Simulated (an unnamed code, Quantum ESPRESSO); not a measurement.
# Work function of Nb(100), 5 layers, one monolayer of O on bridge sites, part 3 of 6

How much energy does it take to lift an electron out of Nb(100), 5 layers, one monolayer of O on bridge sites, and how far do the settings matter?

Quantum ESPRESSO 7.5; plane-wave DFT, PBE, GBRV ultrasoft pseudopotentials; geometry and cross-check by the unnamed code with PAW datasets.

So far. Step 4 (Potential by pp.x): The vacuum is flat to 1.3 meV/Å, so its level is well defined. Inside the slab the curve depends on the local part of the pseudopotentials; only the vacuum level has a meaning of its own. Step 5 (Macroscopic average): Where the running mean is not flat inside, average.x's window, rounded to the grid, doesn't match the spacings there.

### Step 6. Valence density

The density shows how far the electrons spill into the vacuum.

Input file rho.in:

```
&inputpp
  prefix = 'scf'
  outdir = './out'
  filplot = 'rho.dat'
  plot_num = 0
/
```

Started as:

```sh
> OMP_NUM_THREADS=1 mpirun -n 4 pp.x -in rho.in > rho.out
```

The program printed:

```text
[banner, memory and clock lines left out]
Program POST-PROC v.7.5 starts

          URL

     ./out/scf.save/

     IMPORTANT: XC functional enforced from input :
     Exchange-correlation= PBE
                           (   1   4   3   4   0   0   0)
     Any further DFT definition will be discarded
     Please, verify this is what you really want

     Check: negative core charge=   -0.000001

     negative rho (up, down):  5.710E-03 0.000E+00

     Adding external electric field

     Computed dipole along edir(3) :
        Dipole               -0.1425 Ry au,         -0.3622 Debye
        Dipole field         -0.0010 Ry au,

        Potential amp.        0.0884 Ry
        Total length         46.4419 bohr

     Calling punch_plot, plot_num =   0
     Writing data to file  rho.dat
     Message from routine chdens:
     namelist plot not found or invalid, exiting
```

Hardware: 4 MPI ranks of Arm Neoverse V2, shared host.

This step gave:

| Item | Value |
| --- | --- |
| electrons by integration | 71.00 e |

The valence density, planar mean oscillates, so the rows of the table below give means over windows of 1.65 Å about each position, cut where the curve ends. Its maxima inside the range that stand out by 2 % of the span (Å: e/Å³): 8.3: 0.891, 9.9: 0.907, 11.6: 0.910, 13.2: 0.900, 15.4: 0.894. Its minima: 9.1: 0.440, 10.8: 0.433, 12.4: 0.474, 14.1: 0.306.

Mean over planes. Table of valence density, planar mean by z; means over each step:

```tsv
z (Å)	valence density, planar mean (e/Å³)
2.47	1.0e-5
4.12	2.7e-4
5.77	0.00700
7.42	0.330
9.07	0.722
10.72	0.723
12.37	0.752
14.02	0.597
15.67	0.760
17.32	0.0610
18.97	1.7e-4
20.62	0
```

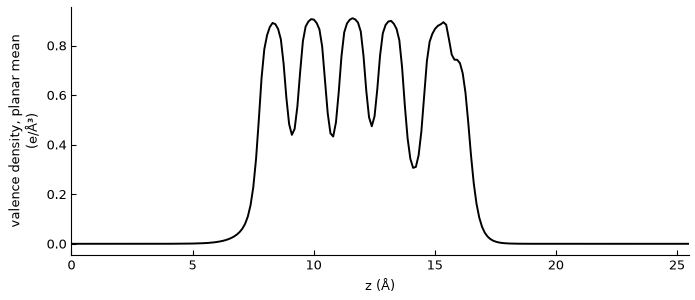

Valence density, planar mean, plotted against z.

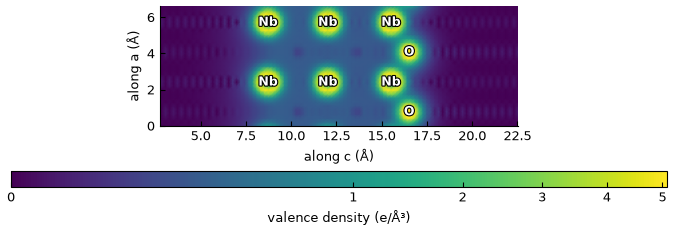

Valence density in the ca plane at fractional y = 0.000, with atoms of Nb and O within 0.2 Å of it. It is the smooth field of the valence electrons, not physical close to the nuclei. The map starts off the cell's origin, so that atoms lie inside it. The colour scale is stretched toward low values. The far vacuum is left out of the map.

The density integrates to 71.000 electrons, as the 71 of the input ask.

### Step 7. Projections on atomic orbitals

projwfc.x splits the states by atom and orbital; the spilling says how much the atomic basis misses.

Input file pdos.in:

```
&projwfc
  prefix = 'scf'
  outdir = './out'
  filpdos = 'pdos'
  Emin = -4.633
  Emax = 7.367
  DeltaE = 0.1
  ngauss = 0
  degauss = 0.01
/
```

Started as:

```sh
> OMP_NUM_THREADS=1 mpirun -n 4 projwfc.x -in pdos.in > pdos.out
```

The program printed:

```text
[banner, memory and clock lines left out]
Program PROJWFC v.7.5 starts

          URL

     ./out/scf.save/

     IMPORTANT: XC functional enforced from input :
     Exchange-correlation= PBE
                           (   1   4   3   4   0   0   0)
     Any further DFT definition will be discarded
     Please, verify this is what you really want

     Check: negative core charge=   -0.000001

     negative rho (up, down):  5.710E-03 0.000E+00

     Adding external electric field

     Computed dipole along edir(3) :
        Dipole               -0.1425 Ry au,         -0.3622 Debye
        Dipole field         -0.0010 Ry au,

        Potential amp.        0.0884 Ry
        Total length         46.4419 bohr

     Gaussian broadening (read from input): ngauss,degauss=   0    0.010000

     Calling projwave ....
     one sub-group per band group will be used

     linear algebra parallelized on   4 procs

  Problem Sizes
  natomwfc =           69
  nx       =           35
  nbnd     =           43
  nkstot   =           34
  npwx     =         2117
  nkb      =          103

     Atomic states used for projection
     (read from pseudopotential files):

     state #   1: atom   1 (Nb ), wfc  1 (l=0 m= 1)
     state #   2: atom   1 (Nb ), wfc  2 (l=1 m= 1)
     state #   3: atom   1 (Nb ), wfc  2 (l=1 m= 2)
     state #   4: atom   1 (Nb ), wfc  2 (l=1 m= 3)
     state #   5: atom   1 (Nb ), wfc  3 (l=2 m= 1)
     state #   6: atom   1 (Nb ), wfc  3 (l=2 m= 2)
     state #   7: atom   1 (Nb ), wfc  3 (l=2 m= 3)
     state #   8: atom   1 (Nb ), wfc  3 (l=2 m= 4)
     state #   9: atom   1 (Nb ), wfc  3 (l=2 m= 5)
     state #  10: atom   1 (Nb ), wfc  4 (l=0 m= 1)
     state #  11: atom   1 (Nb ), wfc  5 (l=1 m= 1)
     state #  12: atom   1 (Nb ), wfc  5 (l=1 m= 2)
     state #  13: atom   1 (Nb ), wfc  5 (l=1 m= 3)
     state #  14: atom   2 (Nb ), wfc  1 (l=0 m= 1)
     state #  15: atom   2 (Nb ), wfc  2 (l=1 m= 1)
     state #  16: atom   2 (Nb ), wfc  2 (l=1 m= 2)
     state #  17: atom   2 (Nb ), wfc  2 (l=1 m= 3)
     state #  18: atom   2 (Nb ), wfc  3 (l=2 m= 1)
     state #  19: atom   2 (Nb ), wfc  3 (l=2 m= 2)
     state #  20: atom   2 (Nb ), wfc  3 (l=2 m= 3)
     state #  21: atom   2 (Nb ), wfc  3 (l=2 m= 4)
     state #  22: atom   2 (Nb ), wfc  3 (l=2 m= 5)
     state #  23: atom   2 (Nb ), wfc  4 (l=0 m= 1)
     state #  24: atom   2 (Nb ), wfc  5 (l=1 m= 1)
     state #  25: atom   2 (Nb ), wfc  5 (l=1 m= 2)
     state #  26: atom   2 (Nb ), wfc  5 (l=1 m= 3)
     state #  27: atom   3 (Nb ), wfc  1 (l=0 m= 1)
     state #  28: atom   3 (Nb ), wfc  2 (l=1 m= 1)
     state #  29: atom   3 (Nb ), wfc  2 (l=1 m= 2)
     state #  30: atom   3 (Nb ), wfc  2 (l=1 m= 3)
     state #  31: atom   3 (Nb ), wfc  3 (l=2 m= 1)
     state #  32: atom   3 (Nb ), wfc  3 (l=2 m= 2)
     state #  33: atom   3 (Nb ), wfc  3 (l=2 m= 3)
     state #  34: atom   3 (Nb ), wfc  3 (l=2 m= 4)
     state #  35: atom   3 (Nb ), wfc  3 (l=2 m= 5)
     state #  36: atom   3 (Nb ), wfc  4 (l=0 m= 1)
     state #  37: atom   3 (Nb ), wfc  5 (l=1 m= 1)
     state #  38: atom   3 (Nb ), wfc  5 (l=1 m= 2)
     state #  39: atom   3 (Nb ), wfc  5 (l=1 m= 3)
     state #  40: atom   4 (Nb ), wfc  1 (l=0 m= 1)
     state #  41: atom   4 (Nb ), wfc  2 (l=1 m= 1)
     state #  42: atom   4 (Nb ), wfc  2 (l=1 m= 2)
     state #  43: atom   4 (Nb ), wfc  2 (l=1 m= 3)
     state #  44: atom   4 (Nb ), wfc  3 (l=2 m= 1)
     state #  45: atom   4 (Nb ), wfc  3 (l=2 m= 2)
     state #  46: atom   4 (Nb ), wfc  3 (l=2 m= 3)
     state #  47: atom   4 (Nb ), wfc  3 (l=2 m= 4)
     state #  48: atom   4 (Nb ), wfc  3 (l=2 m= 5)
     state #  49: atom   4 (Nb ), wfc  4 (l=0 m= 1)
     state #  50: atom   4 (Nb ), wfc  5 (l=1 m= 1)
     state #  51: atom   4 (Nb ), wfc  5 (l=1 m= 2)
     state #  52: atom   4 (Nb ), wfc  5 (l=1 m= 3)
     state #  53: atom   5 (Nb ), wfc  1 (l=0 m= 1)
     state #  54: atom   5 (Nb ), wfc  2 (l=1 m= 1)
     state #  55: atom   5 (Nb ), wfc  2 (l=1 m= 2)
     state #  56: atom   5 (Nb ), wfc  2 (l=1 m= 3)
     state #  57: atom   5 (Nb ), wfc  3 (l=2 m= 1)
     state #  58: atom   5 (Nb ), wfc  3 (l=2 m= 2)
     state #  59: atom   5 (Nb ), wfc  3 (l=2 m= 3)
     state #  60: atom   5 (Nb ), wfc  3 (l=2 m= 4)
     state #  61: atom   5 (Nb ), wfc  3 (l=2 m= 5)
     state #  62: atom   5 (Nb ), wfc  4 (l=0 m= 1)
     state #  63: atom   5 (Nb ), wfc  5 (l=1 m= 1)
     state #  64: atom   5 (Nb ), wfc  5 (l=1 m= 2)
     state #  65: atom   5 (Nb ), wfc  5 (l=1 m= 3)
     state #  66: atom   6 (O  ), wfc  1 (l=0 m= 1)
     state #  67: atom   6 (O  ), wfc  2 (l=1 m= 1)
     state #  68: atom   6 (O  ), wfc  2 (l=1 m= 2)
     state #  69: atom   6 (O  ), wfc  2 (l=1 m= 3)

[... projections of each state ...]
Lowdin Charges:

     Atom #   1: total charge =  12.8999, s =  2.2917,
     Atom #   1: total charge =  12.8999, p =  6.6096, pz=  2.1378, px=  2.2348, py=  2.2370,
     Atom #   1: total charge =  12.8999, d =  3.9986, dz2=  0.8293, dxz=  0.7702, dyz=  0.7850, dx2-y2=  0.7861, dxy=  0.8281,
     Atom #   2: total charge =  13.0677, s =  2.1985,
     Atom #   2: total charge =  13.0677, p =  6.7923, pz=  2.2760, px=  2.2596, py=  2.2567,
     Atom #   2: total charge =  13.0677, d =  4.0769, dz2=  0.7280, dxz=  0.8964, dyz=  0.8953, dx2-y2=  0.6908, dxy=  0.8665,
     Atom #   3: total charge =  13.0205, s =  2.1786,
     Atom #   3: total charge =  13.0205, p =  6.7117, pz=  2.2510, px=  2.2311, py=  2.2296,
     Atom #   3: total charge =  13.0205, d =  4.1302, dz2=  0.6535, dxz=  0.9258, dyz=  0.9274, dx2-y2=  0.7390, dxy=  0.8846,
     Atom #   4: total charge =  13.0886, s =  2.2077,
     Atom #   4: total charge =  13.0886, p =  6.7661, pz=  2.2347, px=  2.2639, py=  2.2675,
     Atom #   4: total charge =  13.0886, d =  4.1148, dz2=  0.7288, dxz=  0.8554, dyz=  0.9467, dx2-y2=  0.7724, dxy=  0.8115,
     Atom #   5: total charge =  12.5471, s =  2.2305,
     Atom #   5: total charge =  12.5471, p =  6.6598, pz=  2.1952, px=  2.2389, py=  2.2258,
     Atom #   5: total charge =  12.5471, d =  3.6568, dz2=  0.7062, dxz=  0.7804, dyz=  0.8172, dx2-y2=  0.7398, dxy=  0.6132,
     Atom #   6: total charge =   6.2999, s =  1.6560,
     Atom #   6: total charge =   6.2999, p =  4.6438, pz=  1.5845, px=  1.5487, py=  1.5106,
     Atom #   6: total charge =   6.2999, d =  0.0000, dz2=  0.0000, dxz=  0.0000, dyz=  0.0000, dx2-y2=  0.0000, dxy=  0.0000,
     Spilling Parameter:   0.0011
```

Hardware: 4 MPI ranks.

Numbers from this step:

| Item | Value |
| --- | --- |
| spilling of the projection | 0.0011 |

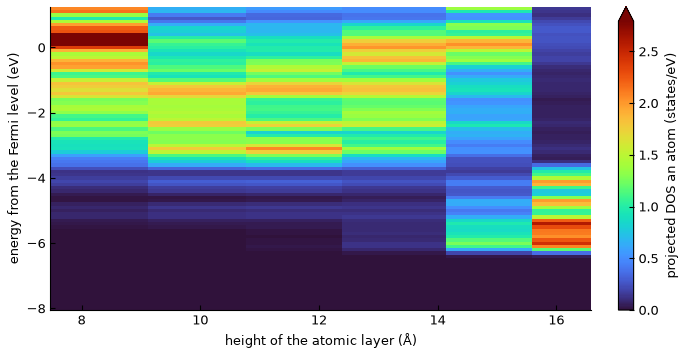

Projected DOS an atom over height of the atomic layer and energy from the Fermi level. Columns are the atomic layers from the bottom up.

The atomic orbitals miss 0.1 % of the occupied states; for empty states the projections can miss much more.

### Step 8. Ground state: open boundaries by the effective screening medium

The effective screening medium with bc1 puts vacuum on both sides and removes the images along the normal. The slab must sit about z = 0, symmetry is kept, and the .esm1 file holds the planar potential.

Input file esm.in:

```
&control
  prefix = 'esm'
  outdir = './out'
  pseudo_dir = './pseudo'
  calculation = 'scf'
  tprnfor = .true.
/
&system
  ibrav = 0
  nat = 6
  ntyp = 2
  ecutwfc = 40
  ecutrho = 200
  occupations = 'smearing'
  smearing = 'mv'
  degauss = 0.02
  assume_isolated = 'esm'
  esm_bc = 'bc1'
/
&electrons
  conv_thr = 1e-07
  mixing_beta = 0.4
  electron_maxstep = 120
  mixing_mode = 'local-TF'
/
ATOMIC_SPECIES
  Nb  92.9064  nb_pbe_v1.uspp.F.UPF
  O   15.9990  o_pbe_v1.2.uspp.F.UPF
CELL_PARAMETERS angstrom
  3.30000000000000 0.00000000000000 0.00000000000000
  0.00000000000000 3.30000000000000 0.00000000000000
  0.00000000000000 0.00000000000000 25.60000000000000
ATOMIC_POSITIONS crystal
  Nb  0.000000000000 0.000000000000 -0.152168914303
  Nb  0.500000000000 0.500000000000 -0.087715789303
  Nb  0.000000000000 0.000000000000 -0.023262664303
  Nb  0.500000000000 0.500000000000 0.038772287520
  Nb  0.000000000000 0.000000000000 0.113102054904
  O   0.500000000000 0.000000000000 0.152168914303
K_POINTS automatic
  8 8 1 0 0 0
```

Started as:

```sh
> OMP_NUM_THREADS=1 mpirun -n 4 pw.x -nk 4 -in esm.in > esm.out
```

The program printed:

```text
[banner, memory and clock lines left out]
Program PWSCF v.7.5 starts
[citation notice left out]

[...]
Message from routine setup:
[...]
bravais-lattice index     =            0
     lattice parameter (alat)  =       6.2361  a.u.
     unit-cell volume          =    1881.3277 (a.u.)^3
     number of atoms/cell      =            6
     number of atomic types    =            2
     number of electrons       =        71.00
     number of Kohn-Sham states=           43
     kinetic-energy cutoff     =      40.0000  Ry
     charge density cutoff     =     200.0000  Ry
     scf convergence threshold =      1.0E-07
     mixing beta               =       0.4000
     number of iterations used =            8  local-TF  mixing
     Exchange-correlation= SLA  PW   PBE  PBE
                           (   1   4   3   4   0   0   0)

     Effective Screening Medium Method
     Boundary Conditions: Vacuum-Slab-Vacuum
     total charge in unit cell        =   0.0000
     grid points for fit at edges     =        4

[...]
PseudoPot. # 1 for Nb read from file:
     ./pseudo/nb_pbe_v1.uspp.F.UPF
     Pseudo is Ultrasoft + core correction, Zval = 13.0
     Generated by new atomic code, or converted to UPF format
     Using radial grid of  887 points,  6 beta functions with:
                l(1) =   0
                l(2) =   0
                l(3) =   1
                l(4) =   1
                l(5) =   2
                l(6) =   2
     Q(r) pseudized with  6 coefficients,  rinner =    1.000   1.000   1.000
                                                       1.000   1.000

     PseudoPot. # 2 for O  read from file:
     ./pseudo/o_pbe_v1.2.uspp.F.UPF
     Pseudo is Ultrasoft + core correction, Zval =  6.0
     Generated by new atomic code, or converted to UPF format
     Using radial grid of  737 points,  5 beta functions with:
                l(1) =   0
                l(2) =   0
                l(3) =   1
                l(4) =   1
                l(5) =   2
     Q(r) pseudized with  8 coefficients,  rinner =    0.900   0.900   0.900
                                                       0.900   0.900

     atomic species   valence    mass     pseudopotential
     Nb               13.00    92.90640     Nb( 1.00)
     O                 6.00    15.99900     O ( 1.00)

      4 Sym. Ops. (no inversion) found

[...]
number of k points=    25  Marzari-Vanderbilt smearing, width (Ry)=  0.0200
[...]
Dense  grid:    89773 G-vectors     FFT dimensions: (  30,  30, 225)

     Smooth grid:    64403 G-vectors     FFT dimensions: (  25,  25, 200)

     Check: negative core charge=   -0.000001

     Initial potential from superposition of free atoms

     starting charge      70.9863, renormalised to      71.0000

     negative rho (up, down):  5.108E-03 0.000E+00
     Starting wfcs are   69 randomized atomic wfcs

     Self-consistent Calculation

     iteration #  1     ecut=    40.00 Ry     beta= 0.40
     Davidson diagonalization with overlap
     ethr =  1.00E-02,  avg # of iterations =  1.5

     negative rho (up, down):  3.113E-03 0.000E+00

     total energy              =    -621.76467841 Ry
     estimated scf accuracy    <       4.43262471 Ry

     iteration #  2     ecut=    40.00 Ry     beta= 0.40
[...]
negative rho (up, down):  1.377E-03 0.000E+00

[...]
total energy              =    -621.43098174 Ry
     estimated scf accuracy    <       1.83507394 Ry

     iteration #  3     ecut=    40.00 Ry     beta= 0.40
[...]
negative rho (up, down):  1.477E-03 0.000E+00

[...]
total energy              =    -621.68046737 Ry
     estimated scf accuracy    <       1.23413123 Ry

     iteration #  4     ecut=    40.00 Ry     beta= 0.40
[...]
negative rho (up, down):  7.865E-04 0.000E+00

[...]
total energy              =    -621.79363235 Ry
     estimated scf accuracy    <       0.32072474 Ry

     iteration #  5     ecut=    40.00 Ry     beta= 0.40
[...]
negative rho (up, down):  9.514E-04 0.000E+00

[...]
total energy              =    -621.58001774 Ry
     estimated scf accuracy    <       7.41030367 Ry

     iteration #  6     ecut=    40.00 Ry     beta= 0.40
[...]
negative rho (up, down):  5.994E-04 0.000E+00

[...]
total energy              =    -621.85175537 Ry
     estimated scf accuracy    <       0.11959908 Ry

[...]
iteration # 37     ecut=    40.00 Ry     beta= 0.40
[...]
negative rho (up, down):  5.687E-03 0.000E+00

[...]
total energy              =    -621.86648681 Ry
     estimated scf accuracy    <       0.00000337 Ry

     iteration # 38     ecut=    40.00 Ry     beta= 0.40
[...]
negative rho (up, down):  5.666E-03 0.000E+00

[...]
total energy              =    -621.86645345 Ry
     estimated scf accuracy    <       0.00000138 Ry

     iteration # 39     ecut=    40.00 Ry     beta= 0.40
[...]
negative rho (up, down):  5.670E-03 0.000E+00

[...]
total energy              =    -621.86645023 Ry
     estimated scf accuracy    <       0.00000033 Ry

     iteration # 40     ecut=    40.00 Ry     beta= 0.40
[...]
c_bands:  1 eigenvalues not converged
[...]
negative rho (up, down):  5.703E-03 0.000E+00

[...]
End of self-consistent calculation

          k = 0.0000 0.0000 0.0000 (  8041 PWs)   bands (ev):

   -59.9419 -59.4396 -58.8644 -58.7312 -58.5256 -36.1215 -36.0582 -35.8327
   -35.5929 -35.4303 -35.4223 -35.1078 -35.0050 -34.9917 -34.9016 -34.6641
   -34.6640 -34.4208 -34.3100 -34.2982 -23.4406 -10.3834 -10.2885  -9.8210
    -8.5202  -8.1704  -7.9352  -7.7293  -7.2539  -7.0693  -6.4561  -4.5400
    -4.3233  -4.2104  -4.1818  -4.1208  -3.9418  -3.9041  -3.3107  -3.2131
    -2.8676  -2.6124  -2.4803

          k = 0.0000 0.1250 0.0000 (  8031 PWs)   bands (ev):

   -59.9389 -59.4347 -58.8513 -58.7296 -58.5346 -36.1170 -36.0568 -35.8726
   -35.6044 -35.4740 -35.4160 -35.1081 -35.0931 -34.9811 -34.8271 -34.7098
   -34.6671 -34.3832 -34.3362 -34.3228 -23.4234 -10.3274 -10.2779  -9.5506
    -8.5222  -8.2811  -7.7177  -7.5375  -7.2013  -6.7037  -6.1780  -4.8853
    -4.5700  -4.4890  -4.4407  -4.2798  -3.7970  -3.7790  -3.5814  -3.0224
    -2.8992  -2.6573  -2.1226

[...]
the Fermi energy is    -4.3703 ev

!    total energy              =    -621.86639154 Ry
     estimated scf accuracy    <       0.00000008 Ry
     smearing contrib. (-TS)   =      -0.00154015 Ry
     internal energy E=F+TS    =    -621.86485139 Ry

     The total energy is F=E-TS. E is the sum of the following terms:
     one-electron contribution =    9224.51702944 Ry
     hartree contribution      =   -4630.53994594 Ry
     xc contribution           =     -99.09491902 Ry
     ewald contribution        =   -5116.74701587 Ry

     convergence has been achieved in  40 iterations

     negative rho (up, down):  5.703E-03 0.000E+00

     Forces acting on atoms (cartesian axes, Ry/au):

     atom    1 type  1   force =     0.00000000    0.00000000    0.03088876
     atom    2 type  1   force =     0.00000000    0.00000000   -0.02620972
     atom    3 type  1   force =     0.00000000    0.00000000   -0.00438113
     atom    4 type  1   force =     0.00000000    0.00000000    0.00002270
     atom    5 type  1   force =     0.00000000    0.00000000   -0.00136698
     atom    6 type  2   force =     0.00000000    0.00000000    0.00118379

     Total force =     0.040786     Total SCF correction =     0.000633

[...]
```

This step gave:

```
free energy                                                    : -8460.9233 eV
Fermi energy                                                   : -4.370 eV
vacuum line at the lower end of the cell, over the Fermi level : 3.745 eV
vacuum line at the upper end of the cell, over the Fermi level : 4.995 eV
```

The potential energy, planar mean oscillates, so the rows of the table below give means over windows of 1.7 Å about each position, cut where the curve ends. Its maxima inside the range that stand out by 2 % of the span (Å: eV): -3.1: -6.56, -1.4: -6.78, 0.2: -7.69, 1.9: -3.79. Its minima: -3.9: -21.7, -2.3: -21.3, -0.6: -21.5, 1.0: -21.2, 2.8: -22.2.

Electrostatic potential energy of an electron; zero at the Fermi level. Potential energy, planar mean against z; means over each step:

```tsv
z (Å)	potential energy, planar mean (eV)
-11.89	3.75
-10.19	3.75
-8.49	3.74
-6.79	3.59
-5.09	-1.39
-3.39	-14.1
-1.69	-14.0
0.01	-14.9
1.71	-11.3
3.41	-12.9
5.11	4.02
6.81	4.99
8.51	5.00
10.21	5.00
11.91	5.00
```

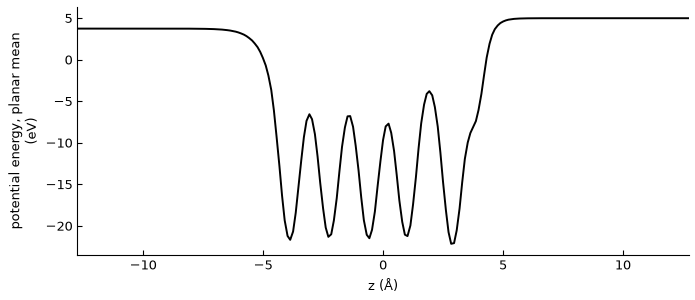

Potential energy, planar mean, plotted against z.

The vacuum levels are read from the outermost 0.7 Å of the cell on either side.

The run needed 40 iterations to bring the estimated error under 1e-07 Ry; the largest force on any atom, held or free, is 0.79 eV/Å.

The upper level is 4.995 eV against 4.993 eV from the periodic run.

(Part 3 of 6 ends here.)

[Logs are printed without paths, hosts, clocks, repeated set-up lines and the standing remarks that a program may print on its own settings, such as how far it seeks lower states.]

[Hosts, paths, dates, database ids (printed as entryN), source tags and the programs' standing remarks are cut or masked in the printed files.]

[Maps of the electrostatic potential energy from the unnamed code leave out the sawtooth potential of an applied field or a dipole correction, so their vacuum need not be flat; planar profiles and work functions include it.]
